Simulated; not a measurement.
# Site preference of C in place of N in random wurtzite alloy of AlN and GaN (72 atoms): runs compared

Aim: make C in place of N at several sites of random wurtzite alloy of AlN and GaN (72 atoms), relax each, and compare their energies.

Computed with an electronic-structure code: Kohn-Sham DFT, PBE, PAW (set soft_2), plane waves.

## 1. The cell as built

The cell holds 72 atoms: 27 Al, 36 N and 9 Ga. Its edges and angles: a = 9.394 Å, b = 9.394 Å, c = 10.066 Å, α = 90.0°, β = 90.0°, γ = 120.0°. It derives from AlN (wurtzite) and GaN, repeated 3×3×2. Wurtzite AlN, 3 x 3 x 2 conventional cells, 9 of 36 Al sites given to Ga at random (x = 0.250), lattice by Vegard's rule (a = 3.131 Å, c = 5.033 Å); not relaxed, displaced by a Gaussian of 0.02 Å.

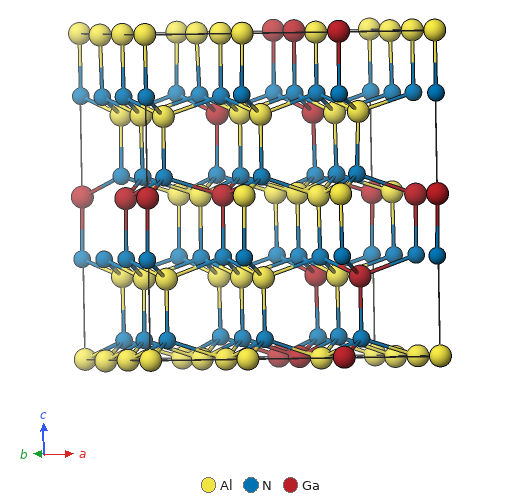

The cell as built. Bonds to atoms that aren't drawn are left out. Some periodic images of atoms are drawn too.

What the set-up can't give: Only the Γ point is sampled, in a cell whose shortest periodic width is 8 Å.

## 2. The reference run

The reference is a single point at the end of the relaxation.

Every defect cell starts from the geometry of this run and is relaxed in the fixed cell.

Its input, with most atom lines left out:

```yaml
crystal:
  lattice:
    - [9.3939, 0.0, 0.0]
    - [-4.69695, 8.13536, 0.0]
    - [0.0, 0.0, 10.0656]
  atoms:
    - { symbol: Al, position: [0.00279, 0.0012, 0.0001] }
    - { symbol: "N", position: [0.11143, 0.22326, 0.05688] }
    - { symbol: Al, position: [0.11287, 0.22388, 0.24634] }
    - { symbol: "N", position: [0.00698, 0.00432, 0.30458] }
    - { symbol: Ga, position: [0.00189, 0.00025, 0.49887] }
    - { symbol: "N", position: [0.11161, 0.22322, 0.56665] }
    - { symbol: Al, position: [0.11234, 0.22393, 0.7542] }
    [... atom lines 8 to 72 left out ...]
kpoints:
  mp_grid: { grid: [1, 1, 1] }
hamiltonian:
  xc: pbe
scf:
  occupations: { method: gaussian, width: 0.05 }
output:
  forces: true
  stress: true
  populations: true
  dos:
    method: { smearing: { sigma: 0.08 } }
    de: 0.1
    projected: { site_lists: { Al: [Al], Ga: [Ga], "N": ["N"] } }
  eigenvalues: true
  write_density: true
  write_potential: true
  volumetric_format: npy
```

* free energy per atom: -867.5244 eV/atom
* r.m.s. force component: 0.01328 eV/Å
* pressure: 4.376 GPa

Filled and empty levels are parted by 3.48 eV at Γ alone; the mesh holds the band edges only if they fold onto it, so the gap at this level can be narrower or closed, while semilocal functionals tend to narrow gaps against experiment.

## 3. The runs

Each row is one run, on 4 threads of Intel Xeon Platinum 8175M at 2.50GHz (Skylake/Cascade Lake), shared host. The free energy is the program's total, comparable only between runs with the same functional, potentials and atoms.

| run | atoms | outcome | ionic steps, all passes | free energy (eV) | time | host memory (GiB) |
| --- | --- | --- | --- | --- | --- | --- |
| Single point at the start | 72 | converged | - | -62460.361 | 10 s | 1.0 |
| Relaxation | 72 | converged | 4 | -62461.759 | 14 s | 1.0 |
| Single point at the relaxed geometry | 72 | converged | - | -62461.759 | 7.8 s | 1.0 |
| C on a site of N, site N46 | 72 | converged | 5 | -62324.159 | 72 s | 1.5 |
| C on a site of N, site N66 | 72 | converged | 5 | -62324.652 | 67 s | 1.5 |
| C on a site of N, site N60 | 72 | converged | 5 | -62324.221 | 62 s | 1.5 |
| C on a site of N, site N64 | 72 | converged | 4 | -62323.954 | 69 s | 1.5 |
| C on a site of N, site N18 | 72 | converged | 4 | -62323.953 | 72 s | 1.5 |

The surroundings of site N66, the cheapest one, after relaxation, nearest first, numbered as they follow in the input and with coordinates relative to it.

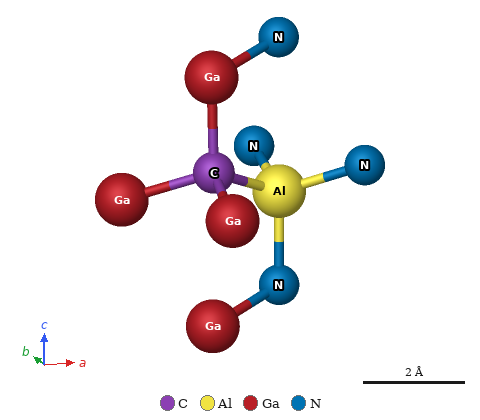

The atoms of the table, within 3.1 Å (arrows a, b, c point along x, y, z); some may hide others.

| atom | x | y | z | distance (Å) | bonds | moment (μB) |
| --- | --- | --- | --- | --- | --- | --- |
| C66 | 0.02 | 0.01 | 0.02 | 0.03 | 4 | 0.27 |
| Al1 | 1.60 | 0.91 | -0.59 | 1.93 | 4 | 0.00 |
| Ga67 | -0.04 | -0.01 | 1.96 | 1.96 | 4 | 0.00 |
| Ga49 | -1.66 | 0.85 | -0.60 | 1.96 | 4 | 0.02 |
| Ga65 | -0.08 | -1.86 | -0.62 | 1.96 | 4 | 0.02 |
| Ga71 | -0.01 | -0.01 | -3.09 | 3.09 | 4 | 0.00 |
| N8 | 1.60 | 0.92 | -2.49 | 3.10 | 4 | 0.00 |
| N2 | 1.54 | 2.71 | 0.00 | 3.12 | 4 | 0.02 |
| N18 | 3.12 | -0.02 | 0.03 | 3.12 | 4 | 0.02 |
| N4 | 1.59 | 0.93 | 2.53 | 3.13 | 4 | 0.00 |

The column of bonds counts only the pairs N-Al within 2.33 Å, N-Ga within 2.38 Å, Al-C within 2.21 Å, Ga-C within 2.22 Å; other neighbours, such as metal atoms beside each other in a compound, aren't counted, and periodic images can show an atom twice.

## 4. The sites compared

All these cells hold the same atoms, so their energies can be compared with no chemical potential.

| site | neighbours | mean distance (Å) | atoms within 6 Å | energy over the best site (eV) | before relaxation (eV) | gain on relaxing (eV) | moment (μB) |
| --- | --- | --- | --- | --- | --- | --- | --- |
| N66 | AlGa3 | 1.92 | 91 | 0.00 | 0.00 | 0.13 | 1.0 |
| N60 | Al3Ga | 1.91 | 91 | 0.43 | 0.52 | 0.22 | 1.0 |
| N46 | Al3Ga | 1.90 | 90 | 0.49 | 0.58 | 0.21 | 1.0 |
| N64 | Al4 | 1.90 | 91 | 0.70 | 0.80 | 0.23 | 1.0 |
| N18 | Al4 | 1.90 | 90 | 0.70 | 0.80 | 0.22 | 1.0 |

Neighbours are those of the relaxed host within 2.33 Å (N-Al), 2.38 Å (N-Ga); other pairs aren't counted.

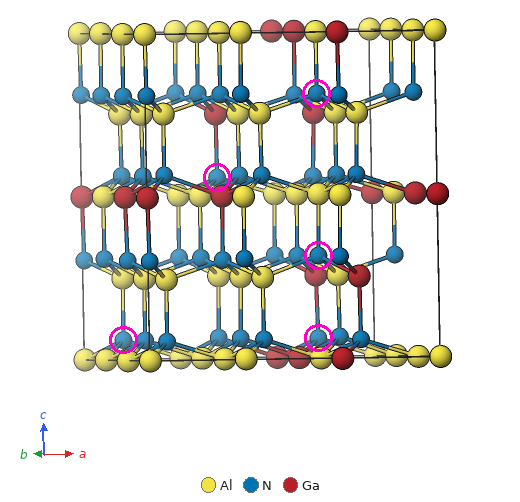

The relaxed cell with the tried sites ringed. Bonds to atoms that aren't drawn are left out. Some periodic images of atoms are drawn too.

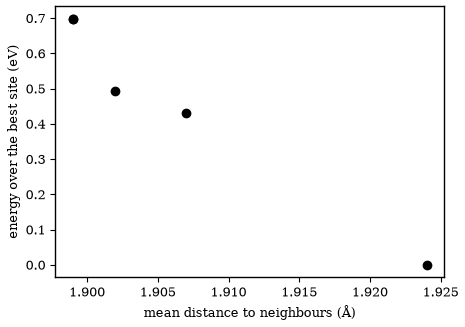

Site energy against the site's surroundings.

## 5. What came out

The cheapest site is N66 (4 neighbours, AlGa3); the dearest, N18 (4 neighbours, Al4), costs 0.70 eV more. The make-up of the first shell tracks the energy: each Ga neighbour changes it by about -0.23 eV, over 3 kinds of shell. Sites with the same first shell differ by up to 0.06 eV, from their geometry, farther neighbours or both. Relaxation gains 0.13 to 0.23 eV and leaves the best site the same.

**Limits.** Defects are neutral and interact with their images. The reference ran with gaussian smearing of 0.05 eV, but 5 of the 5 defect cells with fermi-dirac smearing of 0.025 eV, spin polarised. In the spin-polarised runs the search for a state of lower energy was switched off. Only 5 of the 36 N sites were tried; unless symmetry makes the others alike to these, a cheaper one may exist. A local or semilocal functional tends to spread out the unpaired spin of such defects. The host structure and its lattice constant were typed by rule, without a check against the phase diagram. The pressure of 4.4 GPa says that the cell would expand at this level of theory.

The DFT runs together took 6.3 min of wall time.

[Logs are printed without paths, hosts, clocks, repeated set-up lines and the standing remarks that a program may print on its own settings, such as how far it seeks lower states.]

[Hosts, paths, dates, database ids (printed as entryN), source tags and the programs' standing remarks are cut or masked in the printed files.]
